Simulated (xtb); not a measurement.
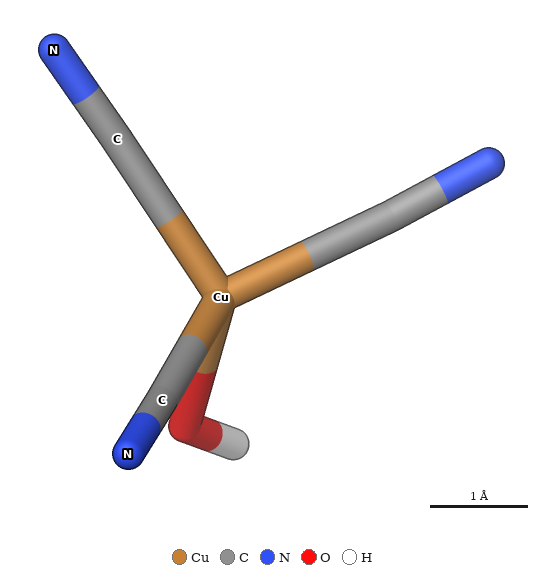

Figure 1. The structure as given in the input (stick view, seen at a tilt). Sticks mark near contacts.

C3HCuN3O (charge −2): single-point calculation

The run: single-point calculation of C3HCuN3O, charge −2, multiplicity 2. Method and program: GFN2-xTB (xtb 6.7.1 later snapshot).

The run did not end well. The geometry comes from this level: GFN1-xTB.

## What the program printed
```
* xtb version 6.7.1
   ID    Z sym.   atoms
    1   29 Cu     1
    2    6 C      2, 4, 6
    3    7 N      3, 5, 7
    4    8 O      8
    5    1 H      9

           -------------------------------------------------
          |                Calculation Setup                |
           -------------------------------------------------

          program call               : xtb --input xtb.inp -c -2 --uhf 1 --gfn 2 --scc -- struc.xyz
          coordinate file            : struc.xyz
          omp threads                :                     1

           -------------------------------------------------
          |                 G F N 2 - x T B                 |
           -------------------------------------------------

      * Hamiltonian:
        H0-scaling (s, p, d)           1.850000    2.230000    2.230000
        zeta-weighting                 0.500000
      * Dispersion:
        s8                             2.700000
        a1                             0.520000
        a2                             5.000000
        s9                             5.000000
      * Repulsion:
        kExp                           1.500000    1.000000
        rExp                           1.000000
      * Coulomb:
        alpha                          2.000000
        third order                    shell-resolved
        anisotropic                    true
        a3                             3.000000
        a5                             4.000000
        cn-shift                       1.200000
        cn-exp                         4.000000
        max-rad                        5.000000

          ...................................................
          :                      SETUP                      :
          :.................................................:
          :  # basis functions                  39          :
          :  # atomic orbitals                  38          :
          :  # shells                           18          :
          :  # electrons                        47          :
          :  max. iterations                    12          :
          :  Hamiltonian                  GFN2-xTB          :
          :  restarted?                      false          :
          :  GBSA solvation                  false          :
          :  PC potential                    false          :
          :  electronic temp.          300.0000000     K    :
          :  accuracy                    1.0000000          :
          :  -> integral cutoff          0.2500000E+02      :
          :  -> integral neglect         0.1000000E-07      :
          :  -> SCF convergence          0.1000000E-05 Eh   :
          :  -> wf. convergence          0.1000000E-03 e    :
          :  Broyden damping             0.4000000          :
          :  net charge                         -2          :
          :  unpaired electrons                  1          :
          ...................................................

 iter      E             dE          RMSdq      gap      omega  full diag
   1    -23.9021997 -0.239022E+02  0.104E+01    4.17       0.0  T
   2    -23.8934940  0.870574E-02  0.845E+00    2.61       1.0  T
   3    -24.0281361 -0.134642E+00  0.464E+00    3.35       1.0  T
   4    -24.0830107 -0.548746E-01  0.145E+00    3.14       1.0  T
   5    -24.0889065 -0.589581E-02  0.103E+00    3.04       1.0  T
   6    -24.0894790 -0.572454E-03  0.875E-01    3.08       1.0  T
   7    -24.0889875  0.491476E-03  0.750E-01    3.03       1.0  T
   8    -24.0902230 -0.123553E-02  0.370E-01    3.01       1.0  T
   9    -24.0904059 -0.182896E-03  0.234E-01    3.04       1.0  T
  10    -24.0904510 -0.450421E-04  0.836E-02    3.00       1.0  T
  11    -24.0904825 -0.315143E-04  0.547E-02    3.00       1.0  T
  12    -24.0904811  0.134773E-05  0.403E-02    3.01       1.0  T

   *** convergence criteria cannot be satisfied within 12 iterations ***

         #    Occupation            Energy/Eh            Energy/eV
      -------------------------------------------------------------
         1        2.0000           -0.3315411              -9.0217
       ...           ...                  ...                  ...
        18        2.0000           -0.0692599              -1.8847
        19        2.0000           -0.0567276              -1.5436
        20        2.0000           -0.0507925              -1.3821
        21        2.0000           -0.0380905              -1.0365
        22        2.0000           -0.0349567              -0.9512
        23        2.0000           -0.0264674              -0.7202
        24        1.0000           -0.0038138              -0.1038 (HOMO)
        25                          0.1067105               2.9037 (LUMO)
        26                          0.1122719               3.0551
        27                          0.1141768               3.1069
        28                          0.1186873               3.2296
        29                          0.1219955               3.3197
       ...                                ...                  ...
        38                          1.3018466              35.4250
      -------------------------------------------------------------
                  HL-Gap            0.1105243 Eh            3.0075 eV
             Fermi-level            0.0181539 Eh            0.4940 eV

 SCC (total)                   0 d,  0 h,  0 min,  0.010 sec
 SCC setup                      ...        0 min,  0.000 sec (  0.946%)
 Dispersion                     ...        0 min,  0.000 sec (  0.650%)
 classical contributions        ...        0 min,  0.000 sec (  0.089%)
 integral evaluation            ...        0 min,  0.001 sec ( 13.350%)
 iterations                     ...        0 min,  0.005 sec ( 55.888%)
 molecular gradient             ...        0 min,  0.003 sec ( 27.325%)
 printout                       ...        0 min,  0.000 sec (  1.612%)

########################################################################
[ERROR] Program stopped due to fatal error
-3- Single point calculation terminated
-2- xtb_calculator_singlepoint: Electronic structure method terminated
-1- scf: Self consistent charge iterator did not converge
########################################################################
```

## Standard error
```
ERROR STOP
Error termination. Backtrace:
abnormal termination of xtb
```

This output came from the following input.

## Input file (struc.xyz)
```
9
[Cu(CN)3(OH)]2-
Cu    -0.029930    -0.093090    -0.005040
C      1.821730    -0.234830     0.750260
N      2.873000    -0.228110     1.243400
C     -0.033980     1.818430    -0.559350
N     -0.079700     2.936830    -0.863390
C     -1.840220    -0.124520     0.861390
N     -2.868340    -0.075040     1.398730
O     -0.239780    -1.670950    -1.289210
H      0.397220    -2.328740    -1.536780
```

## File xtb.inp
```
$scc
   maxiterations=12
$end
```

Command:
```bash
xtb --input xtb.inp -c -2 --uhf 1 --gfn 2 --scc -- struc.xyz | tee struc.out
```

## What the run reported

- outcome: not converged
- electrons treated: 47
- basis functions: 39
- hardware: 1 thread of Arm Neoverse N1, 16 GiB of memory available, shared host
- peak memory: 0.074 GiB

Settings noted for this run: method = gfn2-xtb; task = energy; x = {"max_iter": 12}. The run did not converge. Its last values aren't those of a finished run. Also noted for this run: no spin polarisation: high-spin states lie too high.

The xtb run behind this (9 atoms in its input) lasted 0.04 s of wall time on one thread of Arm Neoverse N1. The machine was shared with other jobs.
